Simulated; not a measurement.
# Ti3ZnCu3: a trial structure relaxed, part 2 of 3

The task: take a trial cell of Ti3ZnCu3 to zero force and stress.

DFT PBE, scalar-relativistic, plane waves, PAW. Earlier steps stand in the parts before.

## 3. Rough relaxation on the coarse mesh

Input file input.yaml:

```yaml
crystal:
  lattice:
    - [4.61830741, 0.0, 0.0]
    - [0.0, 4.61830741, 0.0]
    - [0.0, 0.0, 4.61830741]
  atoms:
    - { symbol: Ti, position: [0.0, 0.5, 0.5] }
    - { symbol: Ti, position: [0.5, 0.0, 0.5] }
    - { symbol: Ti, position: [0.5, 0.5, 0.0] }
    - { symbol: Zn, position: [0.0, 0.0, 0.0] }
    - { symbol: Cu, position: [0.5, 0.0, 0.0] }
    - { symbol: Cu, position: [0.0, 0.5, 0.0] }
    - { symbol: Cu, position: [0.0, 0.0, 0.5] }
basis:
  ecutwfc: 420
kpoints:
  mp_grid: { grid: [4, 4, 4] }
hamiltonian:
  xc: pbe
scf:
  occupations: { method: gaussian, width: 0.1 }
  lower_state_search: "off"
output:
  forces: true
  stress: true
  eigenvalues: true
relax:
  adjacent_minimum: "off"
  f_tol: 0.04
  max_steps: 70
  cell: { stress_tol: 0.4 }
```

The run is started by

```bash
$ dft run input.yaml --threads 1 --pin off --max-ram 2048MiB --backend cpu --events-out ev --progress --plain --runs-dir out
```

What it wrote:

```text
Warning: RAYON_NUM_THREADS=1 ignored (pool sized by the plan → 1); use --threads N
Engine: dft, aarch64-unknown-linux-gnu
Pseudopotentials: kind: paw
Pseudopotential: Ti, paw, valence charge 12, recommended cutoff 420 eV (normal), Ti.paw
Pseudopotential: Zn, paw, valence charge 12, recommended cutoff 420 eV (normal), Zn.paw
Pseudopotential: Cu, paw, valence charge 19, recommended cutoff 420 eV (normal), Cu.paw
Functional definition: PBE
  parameter kappa = 0.804
  parameter beta = 0.06672455060314922
  exchange = pbe_x(kappa = kappa, mu = beta*pi^2/3)
  correlation = pbe_c(beta = beta)
Crystal: 7 atoms, lattice volume = 98.503 Å³
Basis set: ecut = 420 eV, 1935 PW (Γ), exchange–correlation on 64×64×64 points (8 copies of the dense FFT grid, shifted against one another)
Bands: 63, of which v1, the nominal top of the filled ones, is band 53 counted from 1 (52 counted from 0)
Symmetry: 48 space group operations
Space group: Pm-3m (ITA 221), of the structure as read, at distance tolerance 4.6e-5 Å
k-points: 10 of 64
Non-local potential: Ti, projectors of the file, l = 0: 3, l = 1: 2, l = 2: 3, l = 3: 1
Non-local potential: Zn, projectors of the file, l = 0: 2, l = 1: 2, l = 2: 3, l = 3: 1
Non-local potential: Cu, projectors of the file, l = 0: 3, l = 1: 2, l = 2: 3, l = 3: 1
PAW form: soft (Blöchl's): semilocal exchange-correlation on the pseudo side does not see the compensation charge
PAW one-centre angular grid: Ti, 590 points (default); XC on 64 Gauss nodes
PAW one-centre angular grid: Zn, 590 points (default); XC on 64 Gauss nodes
PAW one-centre angular grid: Cu, 590 points (default); XC on 64 Gauss nodes
Initial density: superposition of atomic densities (neutral atoms: chi_scale 0, normalization atom), corrected by the library's trained network
Initial wavefunctions: pseudopotential atomic-orbital guess
Functional: x = pbe(κ = 0.804, μ = 0.2195149727645171), c = pbe(β = 0.06672455060314922)
SCF iter   1: F=—  HF=-30688.214937 eV  |F-HF|=—  |Δ(HF+E_count)|=         —  Δρ=1.08e-2  dr2=1.59e-1  ethr=1.77e-3  ⟨swp⟩=5.2  Hψ=2100  notcnv=0
preconditioner: auto → Kerker (q_TF=auto, 2.757 Å⁻¹)  [metal: Δε(μ)=0.068 eV  Ē_g=5.985 eV  σ=0.100 eV  W_gap=0.35  n_scr=32 (ndim 8)  ℏωp=28.2 eV  f_vac=0.000  D(μ)=6.53/eV (n_scr^D=80)]
SCF iter   2: F=—  HF=-30688.192680 eV  |F-HF|=—  |Δ(HF+E_count)|=   2.23e-2  Δρ=5.62e-3  dr2=5.60e-2  ethr=1.51e-4  ⟨swp⟩=2.0  Hψ=780  notcnv=0  defer=19
SCF iter   3: F=—  HF=-30688.184812 eV  |F-HF|=—  |Δ(HF+E_count)|=   7.87e-3  Δρ=3.10e-3  dr2=1.06e-2  ethr=5.34e-5  ⟨swp⟩=2.0  Hψ=890  notcnv=0  defer=19
SCF iter   4: F=—  HF=-30688.181344 eV  |F-HF|=—  |Δ(HF+E_count)|=   3.47e-3  Δρ=9.48e-4  dr2=1.43e-3  ethr=1.01e-5  ⟨swp⟩=2.0  Hψ=875  notcnv=0  defer=19
SCF iter   5: F=—  HF=-30688.180964 eV  |F-HF|=—  |Δ(HF+E_count)|=   3.80e-4  Δρ=2.59e-4  dr2=1.08e-4  ethr=1.36e-6  ⟨swp⟩=2.0  Hψ=1038  notcnv=0  defer=18
SCF iter   6: F=—  HF=-30688.180929 eV  |F-HF|=—  |Δ(HF+E_count)|=   3.47e-5  Δρ=6.10e-5  dr2=2.82e-6  ethr=1.03e-7  ⟨swp⟩=2.4  Hψ=1035  notcnv=0  defer=18
SCF iter   7: F=—  HF=-30688.180897 eV  |F-HF|=—  |Δ(HF+E_count)|=   3.21e-5  Δρ=2.45e-5  dr2=6.12e-7  ethr=2.69e-9  ⟨swp⟩=2.5  Hψ=1047  notcnv=0  defer=18
SCF iter   8: F=—  HF=-30688.180897 eV  |F-HF|=—  |Δ(HF+E_count)|=   3.49e-9  Δρ=2.80e-5  dr2=4.34e-7  ethr=5.83e-10  ⟨swp⟩=2.0  Hψ=1035  notcnv=0  defer=18
SCF iter   9: F=-30688.180897 eV  HF=-30688.180897 eV  |F-HF|=2.29e-8  |Δ(HF+E_count)|=   1.42e-7  Δρ=5.92e-6  dr2=3.05e-8  ethr=9.52e-11  ⟨swp⟩=7.9  Hψ=2975  notcnv=0
SCF 1 converged in 9 iterations: F = -30688.180897 eV  dr2 = 3.05e-8
relax step   1: F+E_penalty+E_count = -30688.18089708 eV  Δ(F+E_penalty+E_count) = +0.000e0 eV  max|allowed force component| = 5.128e-29 eV/Å  Δτ_max = 0.0000 Å  P = +27.903 GPa  Ω = 98.503 Å³  (9 SCF iters, dr2 threshold 1.00e-7 eV, accepted)
Crystal: 7 atoms, lattice volume = 110.534 Å³
Basis set: ecut = 420 eV, 2109 PW (Γ), exchange–correlation on 64×64×64 points (8 copies of the dense FFT grid, shifted against one another)
Initial density: handed on by an earlier stage of this run
Initial wavefunctions: those handed on with the density
iter 1 solved again at ethr=2.37e-3 eV; its pass at ethr=3.10e-3 eV (dr2=2.49e0 eV) is discarded
SCF iter   1: F=—  HF=-30689.864630 eV  |F-HF|=—  |Δ(HF+E_count)|=         —  Δρ=4.82e-2  dr2=2.49e0  ethr=2.37e-3  ⟨swp⟩=1.0  Hψ=2984  notcnv=0
preconditioner: auto → Kerker (q_TF=auto, 2.705 Å⁻¹)  [metal: Δε(μ)=0.053 eV  Ē_g=5.818 eV  σ=0.100 eV  W_gap=0.28  n_scr=32 (ndim 8)  ℏωp=26.7 eV  f_vac=0.000  D(μ)=8.74/eV (n_scr^D=92)]
SCF iter   2: F=—  HF=-30689.558369 eV  |F-HF|=—  |Δ(HF+E_count)|=   3.06e-1  Δρ=9.35e-3  dr2=1.31e-1  ethr=2.37e-3  ⟨swp⟩=2.3  Hψ=952  notcnv=0
SCF iter   3: F=—  HF=-30689.501124 eV  |F-HF|=—  |Δ(HF+E_count)|=   5.72e-2  Δρ=7.85e-3  dr2=1.19e-1  ethr=1.25e-4  ⟨swp⟩=2.0  Hψ=1205  notcnv=0  defer=22
SCF iter   4: F=—  HF=-30689.484830 eV  |F-HF|=—  |Δ(HF+E_count)|=   1.63e-2  Δρ=2.98e-3  dr2=5.99e-3  ethr=1.13e-4  ⟨swp⟩=2.0  Hψ=814  notcnv=0  defer=22
SCF iter   5: F=—  HF=-30689.487413 eV  |F-HF|=—  |Δ(HF+E_count)|=   2.58e-3  Δρ=1.02e-3  dr2=1.98e-3  ethr=5.71e-6  ⟨swp⟩=2.0  Hψ=1168  notcnv=0  defer=22
SCF iter   6: F=—  HF=-30689.487105 eV  |F-HF|=—  |Δ(HF+E_count)|=   3.08e-4  Δρ=3.51e-4  dr2=1.66e-4  ethr=1.89e-6  ⟨swp⟩=2.1  Hψ=890  notcnv=0  defer=22
SCF iter   7: F=—  HF=-30689.487442 eV  |F-HF|=—  |Δ(HF+E_count)|=   3.37e-4  Δρ=2.82e-4  dr2=7.85e-5  ethr=1.58e-7  ⟨swp⟩=2.6  Hψ=975  notcnv=0  defer=22
SCF iter   8: F=—  HF=-30689.487399 eV  |F-HF|=—  |Δ(HF+E_count)|=   4.26e-5  Δρ=7.80e-5  dr2=6.31e-6  ethr=7.47e-8  ⟨swp⟩=2.9  Hψ=916  notcnv=0  defer=22
SCF iter   9: F=—  HF=-30689.487398 eV  |F-HF|=—  |Δ(HF+E_count)|=   6.49e-7  Δρ=5.08e-5  dr2=2.49e-6  ethr=6.01e-9  ⟨swp⟩=2.0  Hψ=1030  notcnv=0  defer=22
SCF iter  10: F=-30689.487398 eV  HF=-30689.487398 eV  |F-HF|=2.00e-7  |Δ(HF+E_count)|=   3.27e-7  Δρ=1.37e-5  dr2=1.92e-7  ethr=6.67e-10  ⟨swp⟩=7.6  Hψ=2649  notcnv=0
SCF 2 converged in 10 iterations: F = -30689.487398 eV  dr2 = 1.92e-7
relax step   2: F+E_penalty+E_count = -30689.48739796 eV  Δ(F+E_penalty+E_count) = -1.307e0 eV  max|allowed force component| = 1.827e-28 eV/Å  Δτ_max = 0.0000 Å  P = +8.766 GPa  Ω = 110.534 Å³  energy of the carried Pulay correction = -5.258e-3 eV  (10 SCF iters, dr2 threshold 7.00e-7 eV, accepted)
Crystal: 7 atoms, lattice volume = 117.074 Å³
Basis set: ecut = 420 eV, 2301 PW (Γ), exchange–correlation on 64×64×64 points (8 copies of the dense FFT grid, shifted against one another)
iter 1 solved again at ethr=6.09e-4 eV; its pass at ethr=3.10e-3 eV (dr2=6.39e-1 eV) is discarded
SCF iter   1: F=—  HF=-30689.787488 eV  |F-HF|=—  |Δ(HF+E_count)|=         —  Δρ=2.44e-2  dr2=6.53e-1  ethr=6.09e-4  ⟨swp⟩=1.1  Hψ=2593  notcnv=0
preconditioner: auto → Kerker (q_TF=auto, 2.679 Å⁻¹)  [metal: Δε(μ)=0.069 eV  Ē_g=5.286 eV  σ=0.100 eV  W_gap=0.34  n_scr=32 (ndim 8)  ℏωp=25.9 eV  f_vac=0.000  D(μ)=8.69/eV (n_scr^D=92)]
SCF iter   2: F=—  HF=-30689.714816 eV  |F-HF|=—  |Δ(HF+E_count)|=   7.27e-2  Δρ=4.21e-3  dr2=3.19e-2  ethr=6.09e-4  ⟨swp⟩=2.0  Hψ=943  notcnv=0
SCF iter   3: F=—  HF=-30689.699561 eV  |F-HF|=—  |Δ(HF+E_count)|=   1.53e-2  Δρ=4.23e-3  dr2=3.25e-2  ethr=3.04e-5  ⟨swp⟩=2.0  Hψ=1234  notcnv=0
SCF iter   4: F=—  HF=-30689.694603 eV  |F-HF|=—  |Δ(HF+E_count)|=   4.96e-3  Δρ=1.11e-3  dr2=1.30e-3  ethr=3.04e-5  ⟨swp⟩=2.1  Hψ=886  notcnv=0
SCF iter   5: F=—  HF=-30689.694947 eV  |F-HF|=—  |Δ(HF+E_count)|=   3.44e-4  Δρ=8.01e-4  dr2=6.31e-4  ethr=1.24e-6  ⟨swp⟩=2.0  Hψ=934  notcnv=0
SCF iter   6: F=—  HF=-30689.695511 eV  |F-HF|=—  |Δ(HF+E_count)|=   5.64e-4  Δρ=2.08e-4  dr2=1.02e-4  ethr=6.01e-7  ⟨swp⟩=2.0  Hψ=923  notcnv=0
SCF iter   7: F=—  HF=-30689.695485 eV  |F-HF|=—  |Δ(HF+E_count)|=   2.63e-5  Δρ=8.14e-5  dr2=2.16e-5  ethr=9.72e-8  ⟨swp⟩=2.0  Hψ=1028  notcnv=0
SCF iter   8: F=—  HF=-30689.695481 eV  |F-HF|=—  |Δ(HF+E_count)|=   3.43e-6  Δρ=3.15e-5  dr2=1.42e-6  ethr=2.06e-8  ⟨swp⟩=2.0  Hψ=981  notcnv=0
SCF iter   9: F=-30689.695481 eV  HF=-30689.695481 eV  |F-HF|=4.76e-8  |Δ(HF+E_count)|=   3.38e-7  Δρ=7.96e-6  dr2=1.03e-7  ethr=6.67e-10  ⟨swp⟩=8.4  Hψ=2684  notcnv=0
SCF 3 converged in 9 iterations: F = -30689.695481 eV  dr2 = 1.03e-7
relax step   3: F+E_penalty+E_count = -30689.69548086 eV  Δ(F+E_penalty+E_count) = -2.081e-1 eV  max|allowed force component| = 1.803e-29 eV/Å  Δτ_max = 0.0000 Å  P = +1.858 GPa  Ω = 117.074 Å³  energy of the carried Pulay correction = -7.871e-3 eV  (9 SCF iters, dr2 threshold 7.00e-7 eV, accepted)
[... 13 lines left out ...]
relax step   4: F+E_penalty+E_count = -30689.70644312 eV  Δ(F+E_penalty+E_count) = -1.096e-2 eV  max|allowed force component| = 3.693e-29 eV/Å  Δτ_max = 0.0000 Å  P = -0.162 GPa  Ω = 119.346 Å³  energy of the carried Pulay correction = -8.743e-3 eV  (8 SCF iters, dr2 threshold 7.00e-7 eV, accepted)
Basis set: ecut = 420 eV, 2325 PW (Γ), exchange–correlation on 72×72×72 points (8 copies of the dense FFT grid, shifted against one another)
Initial wavefunctions: pseudopotential atomic-orbital guess (no wavefunctions were taken with the density)
iter 1 solved again at ethr=1.77e-7 eV; its pass at ethr=3.10e-3 eV (dr2=1.85e-4 eV) is discarded
SCF iter   1: F=—  HF=-30689.705713 eV  |F-HF|=—  |Δ(HF+E_count)|=         —  Δρ=2.23e-3  dr2=1.64e-4  ethr=1.77e-7  ⟨swp⟩=3.1  Hψ=3647  notcnv=0
preconditioner: auto → Kerker (q_TF=auto, 2.671 Å⁻¹)  [metal: Δε(μ)=0.078 eV  Ē_g=4.967 eV  σ=0.100 eV  W_gap=0.37  n_scr=32 (ndim 8)  ℏωp=25.7 eV  f_vac=0.000  D(μ)=8.09/eV (n_scr^D=80)]
SCF iter   2: F=—  HF=-30689.721729 eV  |F-HF|=—  |Δ(HF+E_count)|=   1.60e-2  Δρ=1.35e-3  dr2=3.94e-4  ethr=1.56e-7  ⟨swp⟩=2.0  Hψ=1160  notcnv=0
SCF iter   3: F=—  HF=-30689.726510 eV  |F-HF|=—  |Δ(HF+E_count)|=   4.78e-3  Δρ=3.76e-4  dr2=1.36e-5  ethr=1.56e-7  ⟨swp⟩=2.0  Hψ=826  notcnv=0
SCF iter   4: F=—  HF=-30689.726939 eV  |F-HF|=—  |Δ(HF+E_count)|=   4.29e-4  Δρ=4.93e-5  dr2=1.27e-6  ethr=1.30e-8  ⟨swp⟩=2.0  Hψ=1159  notcnv=0
SCF iter   5: F=—  HF=-30689.726943 eV  |F-HF|=—  |Δ(HF+E_count)|=   4.57e-6  Δρ=1.86e-5  dr2=1.53e-7  ethr=1.21e-9  ⟨swp⟩=2.1  Hψ=1009  notcnv=0
SCF iter   6: F=—  HF=-30689.726943 eV  |F-HF|=—  |Δ(HF+E_count)|=   9.01e-8  Δρ=1.61e-5  dr2=1.79e-7  ethr=1.46e-10  ⟨swp⟩=2.7  Hψ=1168  notcnv=0
SCF iter   7: F=—  HF=-30689.726943 eV  |F-HF|=—  |Δ(HF+E_count)|=   2.27e-8  Δρ=9.00e-6  dr2=1.94e-8  ethr=1.46e-10  ⟨swp⟩=2.0  Hψ=908  notcnv=0
SCF iter   8: F=-30689.726944 eV  HF=-30689.726944 eV  |F-HF|=8.69e-10  |Δ(HF+E_count)|=   2.89e-7  Δρ=9.34e-7  dr2=8.83e-10  ethr=4.27e-12  ⟨swp⟩=4.0  Hψ=2024  notcnv=0
SCF 5 converged in 8 iterations: F = -30689.726944 eV  dr2 = 8.83e-10
relax step   5: F+E_penalty+E_count = -30689.72694361 eV  Δ(F+E_penalty+E_count) = -2.050e-2 eV  max|allowed force component| = 4.194e-29 eV/Å  Δτ_max = 0.0000 Å  P = +0.240 GPa  Ω = 119.346 Å³  stress off target by 2.40e-1 GPa  SCF on the basis re-selected at this cell (its energy is not comparable with the rows above)  (8 SCF iters)
basis re-selected at this cell: Δ(F+E_penalty+E_count) = -2.050e-2 eV, ΔP = +0.402 GPa vs the last step (what re-selecting the basis moved, of the pressure what is left beyond the Pulay correction that the steps carried, after the strain that the cell walked since its last selection, with what the two solves' SCF thresholds leave and, on support functions, any second-order correction that the steps lacked; it is no measure of the basis error at this ecutwfc). The dense FFT grid was sized anew with the basis: this SCF ran on 36×36×36 points, the steps before it on 32×32×32, so part of this shift can come from that change (see relax.cell in the input reference). This SCF's stress stands 2.40e-1 GPa from its target on what of the cell is left free (relax.cell.stress_tol is 4.00e-1 GPa) and its largest allowed force component is 4.19e-29 eV/Å (relax.f_tol is 4.00e-2 eV/Å): within both
SCF converged after 8 iterations
Free energy (F): -30689.726944 eV
Harris-Foulkes:  -30689.726944 eV  (|F-HF|=8.69e-10)
Internal energy: -30689.686534 eV  (E = F + TS)
E sigma→0 (E₀):  -30689.706739 eV
Entropy (-TS):   -0.040410 eV (-5.773 meV/atom)
Fermi energy:    11.920234 eV
--- Per-component energies (eV) ---
  E_band       = -1870.280421
  E_kinetic    = 1842.549372
  E_local      = -20098.511356  (includes V_loc(G=0)·N_el)
  E_nonlocal   = 1789.401699
  E_hartree    = 8796.043136
  E_xc         = -696.728384
  E_vxc        = -762.340082  (∫ρ·V_xc dr)
  E_paw        = -9941.888379  (= ΣΔE_a)
  E_vpaw       = -2233.467816  (= ΣTr[D̂ρ^β])
  E_aug_tail   = 0.000875  (compensation charges beyond the density's cutoff)
  E_ewald      = -12380.553496
  E_smearing   = -0.040410  (= −TS)
  E_closure    = -0.000000  (closes the sum)
  Σ components = -30689.726944   (vs F -30689.726944, Δ=0.00e0)
--- Forces (eV/Å), atoms counted from 1 ---
  atom   1  Ti     0.00000000     0.00000000    -0.00000000
  atom   2  Ti    -0.00000000     0.00000000     0.00000000
  atom   3  Ti    -0.00000000    -0.00000000     0.00000000
  atom   4  Zn     0.00000000    -0.00000000     0.00000000
  atom   5  Cu    -0.00000000    -0.00000000     0.00000000
  atom   6  Cu     0.00000000    -0.00000000     0.00000000
  atom   7  Cu    -0.00000000     0.00000000     0.00000000
  max |Σ_I F_I| component: 1.02e-28 eV/Å
--- Stress (GPa, compression-positive) ---
        0.239849      -0.000000      -0.000000
       -0.000000       0.239849       0.000000
       -0.000000       0.000000       0.239849
  P = ⅓ Tr σ = 0.2398 GPa (2.398 kbar)
--- Band table (eV; the first three rows and the last of 10) ---
  k-point 0: bands = ["-101.4901", "-101.4900", "-101.4900", "-58.9411", "-58.9411", "-58.9411", "-58.9409", "-58.9409", "-58.9409", "-58.6623", "-58.6623", "-58.6623", "-45.3703", "-45.3583", "-45.3583", "-21.7276", "-21.7276", "-21.7276", "-21.5679", "-21.5679", "-21.5679", "-21.5660", "-21.5660", "-21.5660", "4.0115", "4.6192", "4.6192", "4.8488", "4.8488", "4.8488", "7.5482", "7.6544", "7.6544", "7.7892", "7.7892", "7.7892", "7.8310", "7.9462", "7.9462", "8.2079", "8.2079", "8.2079", "8.7949", "8.7949", "8.7949", "10.1400", "10.1400", "10.1886", "10.6241", "10.6241", "10.6241", "12.1605", "12.1605", "12.1605", "13.3480", "13.3480", "13.3480", "13.6859", "13.6859", "13.8373", "13.8373", "13.8373", "14.2841"]
  k-point 1: bands = ["-101.4901", "-101.4900", "-101.4900", "-58.9411", "-58.9410", "-58.9410", "-58.9410", "-58.9410", "-58.9410", "-58.6623", "-58.6623", "-58.6623", "-45.3685", "-45.3597", "-45.3579", "-21.7255", "-21.7255", "-21.7237", "-21.5760", "-21.5697", "-21.5694", "-21.5694", "-21.5669", "-21.5669", "4.3591", "4.6281", "4.7133", "4.8530", "4.8754", "4.8754", "7.3630", "7.6623", "7.7214", "7.8379", "7.8606", "7.8606", "7.8679", "8.0651", "8.1598", "8.1666", "8.1904", "8.1904", "8.6371", "8.6371", "8.6703", "8.7959", "10.2741", "10.2901", "10.7786", "10.7786", "11.4728", "12.1809", "12.2206", "12.2206", "13.1217", "13.1379", "13.1379", "13.2796", "13.3079", "13.7873", "13.8178", "13.8178", "13.8351"]
  k-point 2: bands = ["-101.4901", "-101.4901", "-101.4901", "-58.9412", "-58.9410", "-58.9410", "-58.9410", "-58.9410", "-58.9410", "-58.6623", "-58.6623", "-58.6623", "-45.3656", "-45.3623", "-45.3576", "-21.7233", "-21.7233", "-21.7194", "-21.5846", "-21.5735", "-21.5715", "-21.5715", "-21.5671", "-21.5671", "4.6039", "4.6364", "4.8573", "4.9029", "4.9029", "5.2459", "6.4391", "7.7352", "7.7368", "7.8791", "7.9107", "8.0117", "8.0117", "8.0525", "8.0525", "8.0876", "8.1804", "8.3231", "8.5192", "8.5525", "8.5525", "8.7969", "10.3591", "10.6965", "10.8658", "10.8658", "11.6894", "11.8437", "12.2036", "12.3781", "12.3781", "12.7550", "12.7550", "12.8119", "13.2094", "13.7535", "13.8329", "13.9469", "14.5618"]
  k-point 9: bands = ["-101.4901", "-101.4901", "-101.4901", "-58.9418", "-58.9418", "-58.9418", "-58.9404", "-58.9404", "-58.9404", "-58.6633", "-58.6618", "-58.6618", "-45.3609", "-45.3609", "-45.3609", "-21.7790", "-21.6898", "-21.6898", "-21.6124", "-21.6124", "-21.6124", "-21.5456", "-21.5456", "-21.5456", "4.8543", "4.8543", "4.9135", "4.9135", "4.9135", "6.7327", "7.4421", "7.4421", "7.4421", "7.8133", "8.1937", "8.1937", "8.1937", "8.3635", "8.3635", "8.4497", "8.4497", "8.4497", "8.6564", "8.6564", "8.6564", "9.5651", "9.5651", "9.5651", "9.7105", "9.7105", "9.7105", "11.4706", "11.4706", "11.4706", "12.2462", "12.3570", "12.3570", "12.3570", "12.9608", "12.9608", "13.5243", "13.5374", "13.5374"]
--- Relaxed structure (4 steps of the walk, 4 accepted, 1 SCFs on fresh bases) ---
  F+E_penalty+E_count = -30689.72694361 eV   max|allowed force component| = 4.194e-29 eV/Å   (the final SCF, on the basis selected at the relaxed cell)
  cell:  # Å, volume = 119.3455 Å³
    - [4.923440856647533, 1.941979360590463e-33, -6.419766481290785e-34]
    - [2.198770019842094e-33, 4.923440856647531, 0.0]
    - [-6.419766481290785e-34, 0.0, 4.923440856647531]
  atoms:
    - { symbol: Ti, position: [-3.442205182302527e-38, 0.49999999999999994, 0.49999999999999994] }
    - { symbol: Ti, position: [0.5, 2.2301611042996445e-37, 0.49999999999999994] }
    - { symbol: Ti, position: [0.5, 0.49999999999999994, 7.757082066827192e-39] }
    - { symbol: Zn, position: [-4.688186492310256e-37, 5.817811370414906e-39, 7.757082117397752e-39] }
    - { symbol: Cu, position: [0.5, 1.1441696078640047e-37, 7.757082092111546e-39] }
    - { symbol: Cu, position: [-2.7877013786048647e-37, 0.49999999999999994, 7.757082092112543e-39] }
    - { symbol: Cu, position: [-2.0071449926120053e-37, 2.230161104299851e-37, 0.49999999999999994] }
```

It took 32 s on 1 thread of Arm Neoverse V1, shared host; peak memory 0.44 GiB.

Step by step:

```
step  E - E(step 1) (eV/cell)  largest force component (eV/Å)  pressure (GPa)  volume (Å³)
   1                   0.0000                          0.0000           27.90        98.50
   2                  -1.3065                          0.0000            8.77       110.53
   3                  -1.5146                          0.0000            1.86       117.07
   4                  -1.5255                          0.0000           -0.16       119.35
   5                  -1.5460                          0.0000            0.24       119.35
```

Step 1 is the start. Step 5 repeats the geometry before it on a plane-wave basis chosen anew for that cell, so its energy need not be comparable with the rows above.

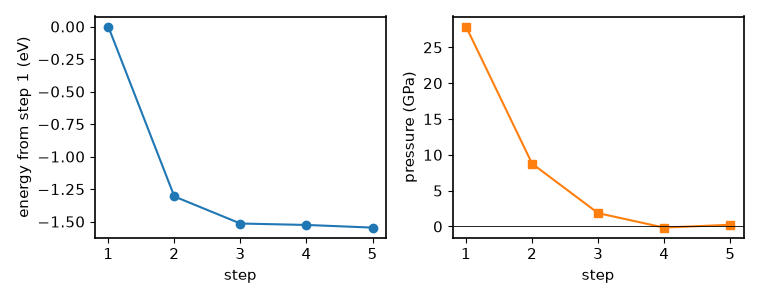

Energy and pressure along the relaxation.

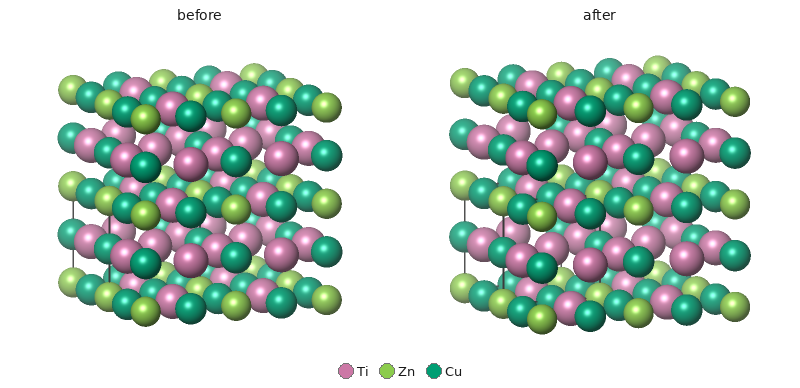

Before and after, at one scale.

|  | before | after | change |
| --- | --- | --- | --- |
| a (Å) | 4.618 | 4.923 | +6.6 % |
| b (Å) | 4.618 | 4.923 | +6.6 % |
| c (Å) | 4.618 | 4.923 | +6.6 % |
| volume (Å³/atom) | 14.07 | 17.05 | +21.2 % |
| shortest distance (Å) | 2.309 | 2.462 | +6.6 % |
| space group (0.01 Å) | Pm-3m | Pm-3m | same |

Forces and stress were held to the start's 48 operations: a distortion of lower symmetry was not tested.

[end of part 2 of 3]
